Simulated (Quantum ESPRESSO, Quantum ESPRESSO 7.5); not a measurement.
**2H-MoTe2, 2 layers, AA' stacking against a metal electrode, stepped through the charge of the slab**

Wanted: a table for 2H-MoTe2, 2 layers, AA' stacking against a metal electrode against the charge of the slab, and what can be fitted to it.

Main program and level: Quantum ESPRESSO 7.5; plane-wave DFT, PBE, GBRV ultrasoft pseudopotentials (geometry by pw.x at PBE-D3(BJ), GBRV ultrasoft).

## 1. The structure

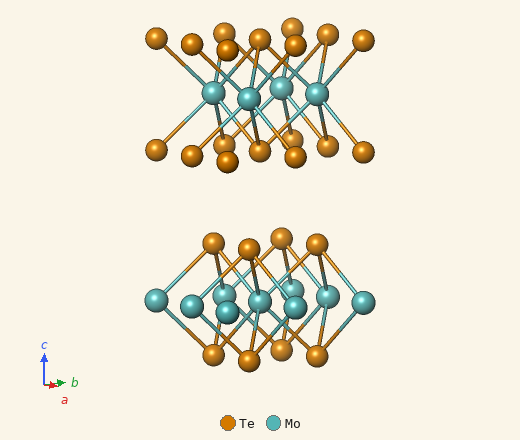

Start, viewed from the side, with the c axis up; tellurium orange, molybdenum teal. 2×2×1 cells are drawn. Bonds to atoms that aren't drawn are left out. Some periodic images of atoms are drawn too.

The cell holds 6 atoms: 4 Te and 2 Mo. Its edges and angles: a = 3.550 Å, b = 3.550 Å, c = 26.748 Å, α = 90.0°, β = 90.0°, γ = 120.0°. It derives from MoTe2. Vacuum lies along c.

Set-up: The slab is relaxed neutral under PBE-D3(BJ), then held. ESM with bc3: vacuum below and a metal electrode about 6 Å above the top atoms. Fermi-Dirac smearing of 0.004 Ry and a dense mesh. Charges are set per cell from the starting area.

Members 2, 3, 4.5, 6, 7 and 8 took the same steps and show in the table alone.

## 2. Variable-cell relaxation of the reference

What the set-up leaves free in this member is relaxed.

File ref.relax.in:

```
&control
  prefix = 'ref.relax'
  outdir = './out'
  pseudo_dir = './pseudo'
  nstep = 80
  forc_conv_thr = 0.0004
  calculation = 'vc-relax'
  etot_conv_thr = 1e-06
/
&system
  ibrav = 0
  nat = 6
  ntyp = 2
  ecutwfc = 50
  ecutrho = 250
  vdw_corr = 'grimme-d3'
  dftd3_version = 4
  occupations = 'smearing'
  smearing = 'fd'
  degauss = 0.004
/
&electrons
  conv_thr = 1e-09
  mixing_beta = 0.4
  electron_maxstep = 120
  mixing_mode = 'plain'
/
&ions
/
&cell
  cell_dofree = '2Dxy'
  press_conv_thr = 0.3
/
ATOMIC_SPECIES
  Te  127.6000  te_pbe_v1.uspp.F.UPF
  Mo  95.9500  mo_pbe_v1.uspp.F.UPF
CELL_PARAMETERS angstrom
  3.55000000000000 0.00000000000000 0.00000000000000
  -1.77500000000000 3.07439018343476 0.00000000000000
  0.00000000000000 0.00000000000000 26.74820526129667
ATOMIC_POSITIONS crystal
  Te  0.333333333300 0.666666666700 0.299085487114
  Mo  0.000000000000 0.000000000000 0.369634194846
  Te  0.333333333300 0.666666666700 0.440182902577
  Te  0.000000000000 0.000000000000 0.559817097423
  Mo  0.333333333300 0.666666666700 0.630365805154
  Te  0.000000000000 0.000000000000 0.700914512886
K_POINTS automatic
  12 12 1 0 0 0
```

Launch:

```bash
$ OMP_NUM_THREADS=1 mpirun -n 4 pw.x -nk 4 -in ref.relax.in > ref.relax.out
```

What it wrote:

```text
Program PWSCF v.7.5 starts
[citation notice left out]

     Parallel version (MPI & OpenMP), running on       4 processor cores
     Number of MPI processes:                 4
     Threads/MPI process:                     1

     MPI processes distributed on     1 nodes
[...]
Current dimensions of program PWSCF are:
     Max number of different atomic species (ntypx) = 10
     Max number of k-points (npk) =  40000
     Max angular momentum in pseudopotentials (lmaxx) =  4
     Message from routine setup:
     using ibrav=0 with symmetry is DISCOURAGED, use correct ibrav instead

     K-points division:     npool     =       4
     Subspace diagonalization in iterative solution of the eigenvalue problem:
     a serial algorithm will be used

     G-vector sticks info
     --------------------
     sticks:   dense  smooth     PW     G-vecs:    dense   smooth      PW
     Sum         769     613    187               131499    93743   15249

     Using Slab Decomposition

     bravais-lattice index     =            0
     lattice parameter (alat)  =       6.7085  a.u.
     unit-cell volume          =    1970.0561 (a.u.)^3
     number of atoms/cell      =            6
     number of atomic types    =            2
     number of electrons       =        52.00
     number of Kohn-Sham states=           31
     kinetic-energy cutoff     =      50.0000  Ry
     charge density cutoff     =     250.0000  Ry
     scf convergence threshold =      1.0E-09
     mixing beta               =       0.4000
     number of iterations used =            8  plain     mixing
     energy convergence thresh.=      1.0E-06
     force convergence thresh. =      4.0E-04
     press convergence thresh. =      3.0E-01
     Exchange-correlation= SLA  PW   PBE  PBE
                           (   1   4   3   4   0   0   0)
     nstep                     =           80

     celldm(1)=   6.708528  celldm(2)=   0.000000  celldm(3)=   0.000000
     celldm(4)=   0.000000  celldm(5)=   0.000000  celldm(6)=   0.000000

     crystal axes: (cart. coord. in units of alat)
               a(1) = (   1.000000   0.000000   0.000000 )
               a(2) = (  -0.500000   0.866025   0.000000 )
               a(3) = (   0.000000   0.000000   7.534706 )

     reciprocal axes: (cart. coord. in units 2 pi/alat)
               b(1) = (  1.000000  0.577350 -0.000000 )
               b(2) = (  0.000000  1.154701  0.000000 )
               b(3) = (  0.000000 -0.000000  0.132719 )

     PseudoPot. # 1 for Te read from file:
     ./pseudo/te_pbe_v1.uspp.F.UPF
     Pseudo is Ultrasoft + core correction, Zval =  6.0
     Generated by new atomic code, or converted to UPF format
     Using radial grid of  891 points,  5 beta functions with:
                l(1) =   0
                l(2) =   0
                l(3) =   1
                l(4) =   1
                l(5) =   2
     Q(r) pseudized with  6 coefficients,  rinner =    1.800   1.800   1.800
                                                       1.800   1.800

     PseudoPot. # 2 for Mo read from file:
     ./pseudo/mo_pbe_v1.uspp.F.UPF
     Pseudo is Ultrasoft + core correction, Zval = 14.0
     Generated by new atomic code, or converted to UPF format
     Using radial grid of  889 points,  6 beta functions with:
                l(1) =   0
                l(2) =   0
                l(3) =   1
                l(4) =   1
                l(5) =   2
                l(6) =   2
     Q(r) pseudized with  6 coefficients,  rinner =    1.000   1.000   1.000
                                                       1.000   1.000

     atomic species   valence    mass     pseudopotential
     Te                6.00   127.60000     Te( 1.00)
     Mo               14.00    95.95000     Mo( 1.00)

     12 Sym. Ops., with inversion, found ( 6 have fractional translation)

   Cartesian axes

     site n.     atom                  positions (alat units)
         1        Te     tau(   1) = (  -0.0000000   0.5773503   2.2535211  )
         2        Mo     tau(   2) = (   0.0000000   0.0000000   2.7850849  )
         3        Te     tau(   3) = (  -0.0000000   0.5773503   3.3166486  )
         4        Te     tau(   4) = (   0.0000000   0.0000000   4.2180571  )
         5        Mo     tau(   5) = (  -0.0000000   0.5773503   4.7496208  )
         6        Te     tau(   6) = (   0.0000000   0.0000000   5.2811846  )

     --------------------------------------------
     DFT-D3 Dispersion Correction (3-body terms):
     --------------------------------------------
       Reference C6 values for interpolation:

         atom   Coordination number   C6
         Mo         0.000          1691.79
         Mo         1.942          1004.01
         Mo        11.056           674.22
         Te         0.000           851.07
         Te         0.981           850.20
         Te         1.964           837.16

       Values used:

         atom   Coordination number  R0_AB[au]  C6      C8
         Te         4.400            3.676    837.16  84978.05
         Mo         7.304            3.547    674.22  77634.20
         Te         4.721            3.676    837.16  84978.05
         Te         4.721            3.676    837.16  84978.05
         Mo         7.304            3.547    674.22  77634.20
         Te         4.400            3.676    837.16  84978.05

         Molecular C6 ( Ry / a.u.^6 ) =     28103.30

     number of k points=    19  Fermi-Dirac smearing, width (Ry)=  0.0040
                       cart. coord. in units 2pi/alat
        k(    1) = (   0.0000000   0.0000000   0.0000000), wk =   0.0138889
        k(    2) = (   0.0000000   0.0962250   0.0000000), wk =   0.0833333
        k(    3) = (   0.0000000   0.1924501   0.0000000), wk =   0.0833333
        k(    4) = (   0.0000000   0.2886751   0.0000000), wk =   0.0833333
        k(    5) = (   0.0000000   0.3849002   0.0000000), wk =   0.0833333
        k(    6) = (   0.0000000   0.4811252   0.0000000), wk =   0.0833333
        k(    7) = (   0.0000000  -0.5773503   0.0000000), wk =   0.0416667
        k(    8) = (   0.0833333   0.1443376   0.0000000), wk =   0.0833333
        k(    9) = (   0.0833333   0.2405626   0.0000000), wk =   0.1666667
        k(   10) = (   0.0833333   0.3367877   0.0000000), wk =   0.1666667
[...]
k(   19) = (   0.3333333   0.5773503   0.0000000), wk =   0.0277778

     Dense  grid:   131499 G-vectors     FFT dimensions: (  36,  36, 256)

     Smooth grid:    93743 G-vectors     FFT dimensions: (  36,  36, 240)

     Estimated max dynamical RAM per process >     237.02 MB

[...]
DFT-D3 Dispersion         =      -0.19547305 Ry

     convergence has been achieved in  10 iterations

     negative rho (up, down):  2.504E-03 0.000E+00

     Forces acting on atoms (cartesian axes, Ry/au):

     atom    1 type  1   force =    -0.00000000   -0.00000000    0.01372806
     atom    2 type  2   force =    -0.00000000    0.00000000    0.00042924
     atom    3 type  1   force =    -0.00000000    0.00000000   -0.01323732
     atom    4 type  1   force =     0.00000000    0.00000000    0.01323732
     atom    5 type  2   force =     0.00000000   -0.00000000   -0.00042924
     atom    6 type  1   force =     0.00000000    0.00000000   -0.01372806

     Total force =     0.026977     Total SCF correction =     0.000030

     Computing stress (Cartesian axis) and pressure

     negative rho (up, down):  2.504E-03 0.000E+00
          total   stress  (Ry/bohr**3)                   (kbar)     P=       -9.71
  -0.00004663   0.00000000   0.00000000           -6.86        0.00        0.00
   0.00000000  -0.00004663   0.00000000            0.00       -6.86        0.00
  -0.00000000  -0.00000000  -0.00010481           -0.00       -0.00      -15.42

     Energy error            =      4.5E-03 Ry
     Gradient error          =      1.4E-02 Ry/Bohr
     Cell gradient error     =      6.9E+00 kbar

     number of scf cycles    =   3
     number of bfgs steps    =   2

     enthalpy           old  =    -384.9658095080 Ry
     enthalpy           new  =    -384.9702863496 Ry

     CASE: enthalpy          _new < enthalpy          _old

     new trust radius        =       0.0421598302 bohr
     new conv_thr            =       0.0000000003 Ry

     new unit-cell volume =   1926.20484 a.u.^3 (   285.43411 Ang^3 )
     density =      4.08569 g/cm^3

CELL_PARAMETERS (angstrom)
   3.510268159   0.000000000   0.000000000
  -1.755134080   3.039981400   0.000000000
   0.000000000   0.000000000  26.748205261

ATOMIC_POSITIONS (crystal)
Te               0.3333333333        0.6666666667        0.3015116856
Mo               0.0000000000        0.0000000000        0.3695975484
Te               0.3333333333        0.6666666667        0.4378299728
Te               0.0000000000        0.0000000000        0.5621700272
Mo               0.3333333333        0.6666666667        0.6304024516
Te               0.0000000000        0.0000000000        0.6984883144

[...]
NEW-OLD atomic charge density approx. for the potential
     New effective cutoffs (rho, wfc):  255.44   51.12

     negative rho (up, down):  2.424E-03 0.000E+00

     total cpu time spent up to now is      207.5 secs

     per-process dynamical memory:   136.0 Mb

[...]
!    total energy              =    -384.97164436 Ry
[...]
Total force =     0.001776     Total SCF correction =     0.000017
[...]
number of bfgs steps    =   3
[...]
new trust radius        =       0.0036378934 bohr
[...]
!    total energy              =    -384.97165835 Ry
[...]
Total force =     0.001557     Total SCF correction =     0.000015
[...]
number of bfgs steps    =   4
[...]
new trust radius        =       0.0022248305 bohr
[...]
!    total energy              =    -384.97166480 Ry
[...]
Total force =     0.001757     Total SCF correction =     0.000013
[...]
number of bfgs steps    =   5
[...]
new trust radius        =       0.0024473136 bohr
[...]
!    total energy              =    -384.97173326 Ry
[...]
Total force =     0.002086     Total SCF correction =     0.000009
[...]
number of bfgs steps    =  13
[...]
new trust radius        =       0.0136539609 bohr
[...]
Self-consistent Calculation

     iteration #  1     ecut=    50.00 Ry     beta= 0.40
     Davidson diagonalization with overlap
     ethr =  1.00E-06,  avg # of iterations =  6.0

     Threshold (ethr) on eigenvalues was too large:
     Diagonalizing with lowered threshold

     Davidson diagonalization with overlap
     ethr =  3.38E-08,  avg # of iterations =  4.3

     negative rho (up, down):  2.571E-03 0.000E+00

     total cpu time spent up to now is      806.9 secs

     total energy              =    -384.97174368 Ry
     estimated scf accuracy    <       0.00003505 Ry

[...]
iteration # 11     ecut=    50.00 Ry     beta= 0.40
[...]
negative rho (up, down):  2.571E-03 0.000E+00

[...]
End of self-consistent calculation

          k = 0.0000 0.0000 0.0000 ( 11735 PWs)   bands (ev):

   -57.8342 -57.8342 -31.9959 -31.9959 -31.8620 -31.8620 -31.8620 -31.8620
    -9.9398  -9.7347  -9.0393  -8.7591  -2.5950  -1.8684   0.4108   1.2685
     1.2685   1.2762   1.2762   1.6457   2.0354   2.0354   2.0576   2.0576
     2.2143   3.0182   5.9259   5.9260   6.0195   6.0195   6.1915

          k =-0.0000 0.0971 0.0000 ( 11813 PWs)   bands (ev):

   -57.8336 -57.8336 -31.9941 -31.9941 -31.8707 -31.8707 -31.8640 -31.8640
    -9.8424  -9.6379  -8.9673  -8.6925  -2.4892  -1.7644   0.3388   1.0403
     1.0566   1.3464   1.3562   1.3579   1.9009   1.9274   2.0101   2.1574
     2.2536   2.9699   5.5517   5.6172   5.6968   5.7621   5.8740

          k =-0.0000 0.1941 0.0000 ( 11833 PWs)   bands (ev):

   -57.8318 -57.8318 -31.9892 -31.9892 -31.8943 -31.8943 -31.8696 -31.8696
    -9.5588  -9.3572  -8.7581  -8.4997  -2.1944  -1.4811   0.1184   0.4288
     0.4754   0.8145   1.5545   1.5829   1.5863   1.6159   1.8298   2.1323
     2.2244   2.6426   4.8171   4.9438   5.0772   5.2457   5.4329

          k =-0.0000 0.2912 0.0000 ( 11821 PWs)   bands (ev):

   -57.8295 -57.8295 -31.9824 -31.9824 -31.9264 -31.9264 -31.8772 -31.8772
    -9.1177  -8.9242  -8.4352  -8.2064  -1.8074  -1.1654  -0.4601  -0.3152
    -0.2179   0.0969   1.1934   1.2389   1.4432   1.8482   1.8844   1.9277
     2.0383   2.1535   4.2732   4.5464   4.9405   5.0135   5.1354

          k =-0.0000 0.3882 0.0000 ( 11791 PWs)   bands (ev):

   -57.8271 -57.8271 -31.9756 -31.9756 -31.9582 -31.9582 -31.8848 -31.8848
    -8.5816  -8.4077  -8.0508  -7.8683  -1.7679  -1.5178  -1.1707  -0.8907
    -0.7143  -0.3799   0.8662   0.9189   1.1411   1.5017   1.8434   1.9702
     2.2123   2.2957   4.2202   4.5072   4.5761   4.7206   5.3197

          k =-0.0000 0.4853 0.0000 ( 11737 PWs)   bands (ev):

   -57.8253 -57.8253 -31.9814 -31.9814 -31.9707 -31.9707 -31.8903 -31.8903
    -8.0797  -7.9456  -7.7061  -7.5878  -2.4098  -2.2343  -1.6399  -1.5235
    -0.7267  -0.3149   0.6506   0.7077   1.0486   1.2793   1.9207   2.0498
     2.4471   2.5856   4.3922   4.4121   4.4664   4.6364   5.6591

[...]
the Fermi energy is     3.4342 ev

!    total energy              =    -384.97175526 Ry
     estimated scf accuracy    <          4.4E-12 Ry
     smearing contrib. (-TS)   =      -0.00000256 Ry
     internal energy E=F+TS    =    -384.97175270 Ry

     The total energy is F=E-TS. E is the sum of the following terms:
     one-electron contribution =   -2177.57070447 Ry
     hartree contribution      =    1096.38978569 Ry
     xc contribution           =     -96.67871509 Ry
     ewald contribution        =     793.08501453 Ry
     DFT-D3 Dispersion         =      -0.19713336 Ry

     convergence has been achieved in  11 iterations

     negative rho (up, down):  2.571E-03 0.000E+00

     Forces acting on atoms (cartesian axes, Ry/au):

     atom    1 type  1   force =    -0.00000000   -0.00000000   -0.00097066
     atom    2 type  2   force =     0.00000000    0.00000000    0.00085344
     atom    3 type  1   force =     0.00000000   -0.00000000    0.00097628
     atom    4 type  1   force =    -0.00000000    0.00000000   -0.00097628
     atom    5 type  2   force =    -0.00000000
```

Elapsed: 19 min, on 4 MPI ranks of Arm Neoverse V1, shared host; peak memory 1 GiB; 77 min of CPU time.

The steps of the relaxation:

```tsv
step	energy less that of the first step (eV)	largest force (eV/Å)	volume (Å³)
1	0.0000	0.9853	291.93
2	-0.0901	0.6940	289.82
3	-0.1511	0.3530	287.56
4	-0.1695	0.0228	285.43
5	-0.1697	0.0235	285.67
6	-0.1698	0.0296	285.82
7	-0.1699	0.0308	285.97
8	-0.1701	0.0277	286.21
9	-0.1702	0.0194	286.51
10	-0.1703	0.0191	286.75
11	-0.1703	0.0224	286.83
12	-0.1704	0.0244	286.88
13	-0.1705	0.0260	286.92
14	-0.1707	0.0266	286.95
15	-0.1710	0.0251	286.95
16	-0.1714	0.0289	286.89
17	-0.1716	0.0222	286.75
18	-0.1716	0.0132	286.68
19	-0.1716	0.0093	286.65
20	-0.1715	0.0090	286.65
```

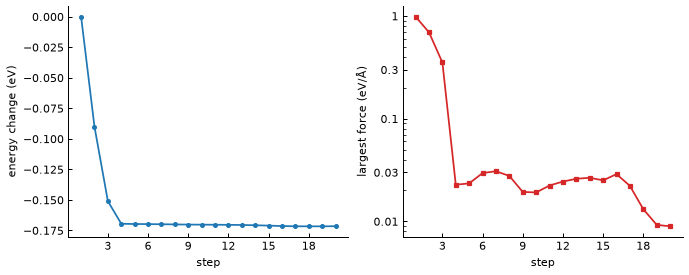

Energy and largest force along the relaxation.

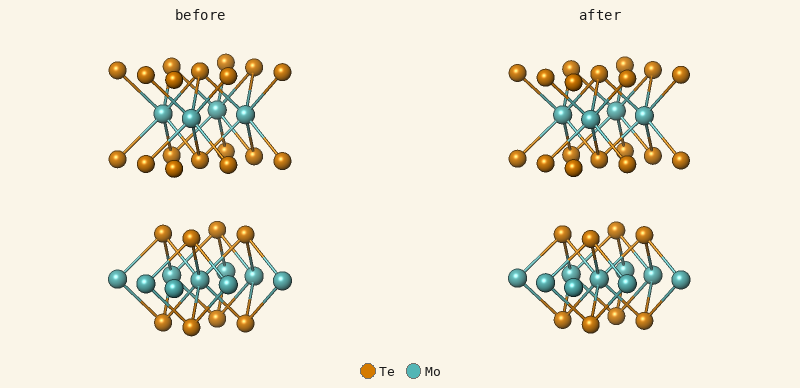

Before and after, at one scale. Bonds to atoms that aren't drawn are left out.

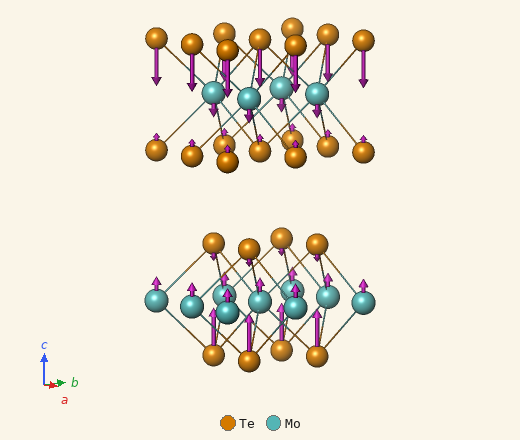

Displacements in the relaxation, exaggerated, measured against the changing cell; the longest in the cell stands for 0.11 Å. Bonds to atoms that aren't drawn are left out. 2×2×1 cells are drawn. Some periodic images of atoms are drawn too.

```tsv
cell as run	before	after	change
a (Å)	3.550	3.518	-0.9 %
b (Å)	3.550	3.518	-0.9 %
```

The atoms that moved most (Å, along periodic axes as changes of fractional coordinates times the final cell, across vacuum about the mean position):

```tsv
atom	dx	dy	dz	length
Te6	0.000	0.000	-0.111	0.111
Te1	0.000	0.000	0.111	0.111
Mo2	0.000	0.000	0.042	0.042
Mo5	0.000	0.000	-0.042	0.042
Te4	0.000	0.000	0.024	0.024
Te3	0.000	0.000	-0.024	0.024
```

The relaxed structure:

```xyz
6
Lattice="3.5177 0.0000 0.0000 -1.7589 3.0464 0.0000 0.0000 0.0000 26.7482" Properties=species:S:1:pos:R:3
Te    0.0000    2.0310    8.1112
Mo    0.0000    0.0000    9.9292
Te    0.0000    2.0310   11.7502
Te    0.0000    0.0000   14.9980
Mo    0.0000    2.0310   16.8190
Te    0.0000    0.0000   18.6370
```

 The last row is no step: it is a fresh SCF in the final cell with a new plane-wave basis, +0 meV from the row before.

Read from the output:

```
free energy  : -5237.8080 eV
Fermi energy : 3.453 eV
```

(Continued in part 2 of 3.)

[Logs are printed without paths, hosts, clocks, repeated set-up lines and the standing remarks that a program may print on its own settings, such as how far it seeks lower states.]

[Hosts, paths, dates, database ids (printed as entryN), source tags and the programs' standing remarks are cut or masked in the printed files.]

[Maps of the electrostatic potential energy from the unnamed code leave out the sawtooth potential of an applied field or a dipole correction, so their vacuum need not be flat; planar profiles and work functions include it.]
